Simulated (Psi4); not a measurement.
**Run report: BF, single-point calculation**

BF (13768-60-0), SMILES [B]F, computed with M06-2X/6-31G*, RKS (Psi4 1.11).

The geometry comes from this level: PBE0-D4/def2-TZVP.

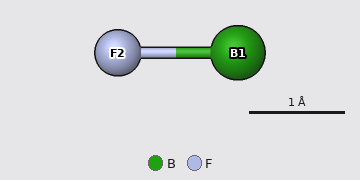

*The input geometry (ball-and-stick view, seen on its broad side; atoms are numbered from 1 in the order of the input).*

## Input file (bf.py)
```python
import psi4

psi4.set_memory(1600000000)
psi4.set_num_threads(1)
psi4.set_output_file('output.dat', False)

geom = psi4.geometry("""
B      0.000000     0.000000    -0.009350
F      0.000000     0.000000     1.253740
symmetry c1
""")

psi4.set_options(dict(basis='6-31G*', reference='rks', puream=True, scf_type='pk', dft_radial_points=35, dft_spherical_points=110))

e_tot = psi4.energy("m06-2x")
print(f'm06-2x energy: {e_tot:.10f} Eh')
for k, v in sorted(psi4.core.scalar_variables().items()):
    print(f'{k:45s} {v:18.10f}')
```

Run on 1 thread of AMD EPYC (Zen 5), 16 GiB of memory available, shared host.

Launch command:
```bash
python bf.py
```

## Output
```
Psi4 1.11 release

   => Loading Basis Set <=

    Name: 6-31G*
    Role: ORBITAL
    Keyword: BASIS

         ---------------------------------------------------------
                                   SCF
                              RKS Reference
                        1 Threads,   1525 MiB Core
         ---------------------------------------------------------

  ==> Geometry <==

    Molecular point group: c1
    Full point group: C_inf_v

    Geometry (in Angstrom), charge = 0, multiplicity = 1:

       Center              X                  Y                   Z               Mass
    ------------   -----------------  -----------------  -----------------  -----------------
         B            0.000000000000     0.000000000000    -0.799684288877    11.009305360000
         F            0.000000000000     0.000000000000     0.463405711123    18.998403162730

  Running in c1 symmetry.

  Rotational constants: A = ************  B =      1.51595  C =      1.51595 [cm^-1]
  Rotational constants: A = ************  B =  45446.91637  C =  45446.91637 [MHz]
  Nuclear repulsion =   18.852951476260600

  Charge       = 0
  Multiplicity = 1
  Electrons    = 14
  Nalpha       = 7
  Nbeta        = 7

  ==> Algorithm <==

  SCF Algorithm Type is PK.
  DIIS enabled.
  MOM disabled.
  Fractional occupation disabled.
  Guess Type is SAD.
  Energy threshold   = 1.00e-06
  Density threshold  = 1.00e-06
  Integral threshold = 1.00e-12

  ==> Primary Basis <==

  Basis Set: 6-31G*
    Blend: 6-31G*
    Number of shells: 12
    Number of basis functions: 28
    Number of Cartesian functions: 30
    Spherical Harmonics?: true
    Max angular momentum: 2

  ==> DFT Potential <==

   => LibXC <=

    Version 7.1.2

   => Composite Functional: M06-2X <=

    Deriv               =              1
    GGA                 =           TRUE
    Meta                =           TRUE

    Exchange Hybrid     =           TRUE
    MP2 Hybrid          =          FALSE

   => Exchange Functionals <=

    1.0000   XC_HYB_MGGA_X_M06_2X

   => Exact (HF) Exchange <=

    0.5400               HF

   => Correlation Functionals <=

    1.0000   XC_MGGA_C_M06_2X

   => LibXC Density Thresholds  <==

    XC_MGGA_C_M06_2X:  1.00E-12
    XC_HYB_MGGA_X_M06_2X:  1.00E-15

   => Molecular Quadrature <=

    Radial Scheme          =       TREUTLER
    Pruning Scheme         =           NONE
    Nuclear Scheme         =       TREUTLER

    Blocking Scheme        =         OCTREE
    BS radius alpha        =              1
    Pruning alpha          =              1
    Radial Points          =             35
    Spherical Points       =            110
    Total Points           =           7462
    Total Blocks           =             90
    Max Points             =            252
    Max Functions          =             28
    Weights Tolerance      =       1.00E-15

  ==> Integral Setup <==

  Using in-core PK algorithm.
   Calculation information:
      Number of atoms:                   2
      Number of AO shells:              12
      Number of primitives:             30
      Number of atomic orbitals:        30
      Number of basis functions:        28

      Integral cutoff                 1.00e-12
      Number of threads:                 1

  Performing in-core PK
  Using 165242 doubles for integral storage.
  We computed 3081 shell quartets total.
  Whereas there are 3081 unique shell quartets.

  ==> DiskJK: Disk-Based J/K Matrices <==

    J tasked:                  Yes
    K tasked:                  Yes
    wK tasked:                  No
    Memory [MiB]:             1128
    Schwarz Cutoff:          1E-12

  Cached 100.0% of DFT collocation blocks in 0.015 [GiB].

  Minimum eigenvalue in the overlap matrix is 2.5611455420E-02.
  Reciprocal condition number of the overlap matrix is 8.2578652507E-03.
    Using symmetric orthogonalization.

  ==> Pre-Iterations <==

  SCF Guess: Superposition of Atomic Densities via on-the-fly atomic UHF (no occupation information).

   -------------------------
    Irrep   Nso     Nmo
   -------------------------
     A         28      28
   -------------------------
    Total      28      28
   -------------------------

  ==> Iterations <==

                        Total Energy        Delta E     RMS |[F,P]|

   @RKS iter SAD:  -124.11421842148965   -1.24114e+02   0.00000e+00
   @RKS iter   1:  -124.60054764296856   -4.86329e-01   6.58041e-03 ADIIS/DIIS
   @RKS iter   2:  -124.60096192641109   -4.14283e-04   6.89306e-03 ADIIS/DIIS
   @RKS iter   3:  -124.61193700894940   -1.09751e-02   5.93424e-04 ADIIS/DIIS
   @RKS iter   4:  -124.61205181911799   -1.14810e-04   7.32073e-05 DIIS
   @RKS iter   5:  -124.61205395115554   -2.13204e-06   8.79833e-06 DIIS
   @RKS iter   6:  -124.61205398551368   -3.43581e-08   2.38984e-06 DIIS
   @RKS iter   7:  -124.61205398767027   -2.15658e-09   2.45091e-07 DIIS
  Energy and wave function converged.

  ==> Post-Iterations <==

   Electrons on quadrature grid:
      Ntotal   =   14.0003322113 ; deviation = 3.322e-04

    Orbital Energies [Eh]
    ---------------------

    Doubly Occupied:

       1A    -25.320559     2A     -7.123694     3A     -1.423714
       4A     -0.701077     5A     -0.603758     6A     -0.603758
       7A     -0.319085

    Virtual:

       8A      0.028414     9A      0.028414    10A      0.207324
      11A      0.457564    12A      0.457564    13A      0.495724
      14A      0.663274    15A      1.201873    16A      1.246691
      17A      1.246691    18A      1.246740    19A      1.247632
      20A      1.389885    21A      1.389885    22A      1.842931
      23A      1.901341    24A      1.903435    25A      1.906500
      26A      2.402846    27A      2.402846    28A      3.304099

    Final Occupation by Irrep:
              A
    DOCC [     7 ]
    NA   [     7 ]
    NB   [     7 ]

  @RKS Final Energy:  -124.61205398767027

   => Energetics <=

    Nuclear Repulsion Energy =             18.8529514762605999
    One-Electron Energy =                -209.0076959186609145
    Two-Electron Energy =                  72.4611710123359245
    DFT Exchange-Correlation Energy =      -6.9184805576058563
    Empirical Dispersion Energy =           0.0000000000000000
    VV10 Nonlocal Energy =                  0.0000000000000000
    Total Energy =                       -124.6120539876702651

Computation Completed

Properties will be evaluated at   0.000000,   0.000000,   0.000000 [a0]

Properties computed using the SCF density matrix

 Multipole Moments:

 ------------------------------------------------------------------------------------
     Multipole            Electronic (a.u.)      Nuclear  (a.u.)        Total (a.u.)
 ------------------------------------------------------------------------------------

 L = 1.  Multiply by 2.5417464519 to convert [e a0] to [Debye]
 Dipole X            :         -0.0000000            0.0000000           -0.0000000
 Dipole Y            :         -0.0000000            0.0000000           -0.0000000
 Dipole Z            :          0.0534414            0.3254674            0.3789088
 Magnitude           :                                                    0.3789088

 ------------------------------------------------------------------------------------

	total time  =          0 seconds =       0.00 minutes
```

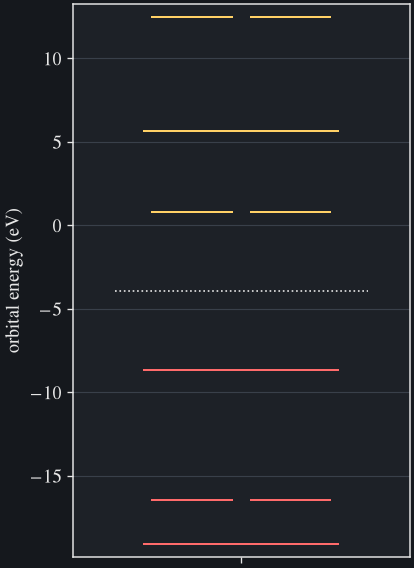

*Orbital energies near the frontier; the dotted line parts filled from empty levels, and levels within 0.02 eV of each other stand side by side.*

Highest filled −8.68 eV, lowest empty 0.77 eV, 9.45 eV apart.

## Results in brief

```tsv
quantity	value
outcome	converged
total energy	−124.612054 hartree
basis functions	28
HOMO	−8.68 eV
LUMO	0.77 eV
dipole moment	0.96 D
wall time	1 s
peak memory	0.2 GiB
```
